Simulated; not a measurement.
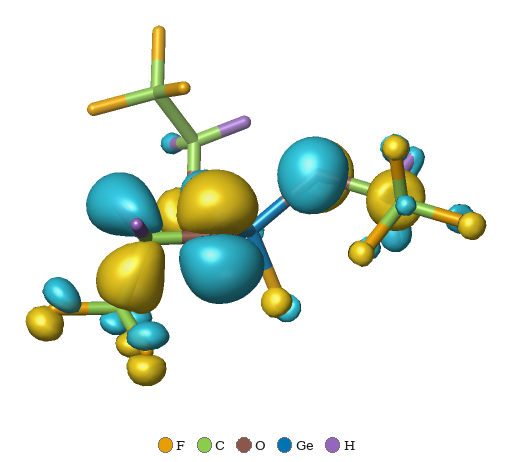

*C₆H₆F₁₀GeO₃ (SMILES FC(F)(F)C[O][Ge]([F])([O]CC(F)(F)F)[O]CC(F)(F)F). One frontier orbital at ±0.1 Å⁻³ᐟ² (yellow and cyan are the two phases), seen at an oblique angle.*

Geometry: PBE0-D4/def2-TZVP.

Method: RKS PBE0-D4/def2-TZVPP.

Input file:

```
crystal:
  periodic: [false, false, false]
  atoms:
    - {symbol: F, position_ang: [-1.963915, 1.416463, 0.778704]}
    - {symbol: C, position_ang: [-2.895383, 0.886015, -0.029025]}
    - {symbol: F, position_ang: [-3.754264, 1.851495, -0.358408]}
    - {symbol: F, position_ang: [-3.555278, -0.030746, 0.683481]}
    - {symbol: C, position_ang: [-2.262195, 0.294732, -1.271357]}
    - {symbol: O, position_ang: [-1.346480, -0.708666, -0.932901]}
    - {symbol: Ge, position_ang: [0.327099, -0.375645, -0.536305]}
    - {symbol: F, position_ang: [1.311422, -1.423181, -1.466587]}
    - {symbol: O, position_ang: [0.698567, 1.259084, -1.042085]}
    - {symbol: C, position_ang: [1.914724, 1.622887, -1.636610]}
    - {symbol: C, position_ang: [2.987123, 1.863593, -0.593831]}
    - {symbol: F, position_ang: [2.656473, 2.835703, 0.254659]}
    - {symbol: F, position_ang: [3.210958, 0.757337, 0.126343]}
    - {symbol: F, position_ang: [4.132279, 2.206470, -1.191536]}
    - {symbol: O, position_ang: [0.637718, -0.615049, 1.162187]}
    - {symbol: C, position_ang: [-0.224474, -1.331076, 2.004151]}
    - {symbol: C, position_ang: [0.011007, -2.822853, 1.889520]}
    - {symbol: F, position_ang: [-0.842376, -3.481812, 2.678978]}
    - {symbol: F, position_ang: [-0.184280, -3.241483, 0.630506]}
    - {symbol: F, position_ang: [1.248427, -3.169544, 2.238360]}
    - {symbol: H, position_ang: [-3.057197, -0.152732, -1.872028]}
    - {symbol: H, position_ang: [-1.810510, 1.118114, -1.832680]}
    - {symbol: H, position_ang: [2.293711, 0.865222, -2.329084]}
    - {symbol: H, position_ang: [1.761799, 2.557479, -2.180419]}
    - {symbol: H, position_ang: [-1.281836, -1.148018, 1.792800]}
    - {symbol: H, position_ang: [-0.013136, -1.033788, 3.033176]}
basis:
  gaussian: {orbitals: def2-TZVPP}
hamiltonian: {xc: pbe0, dispersion: d4}
output: {orbitals: {seedname: orbitals}}
```

Launched as:

```sh
dft run in.yaml --threads 11 --pin off --events-out ev --progress --plain --max-ram 174080MiB --backend cuda --devices 0, --max-vram 75GiB
```

Q: Which orbital is it: HOMO or LUMO?

A: The HOMO, at −9.34 eV. Its weight (Hirshfeld) is mainly on O15 (about 35 %), O9 (about 15 %) and C16 (about 10 %).

Cost: the PBE0-D4/def2-TZVPP single point behind this (26 atoms in its input) took 7 s of wall time on one NVIDIA H100 GPU, with 11 threads of AMD EPYC 7R13. The host was shared, and the program was a development build.
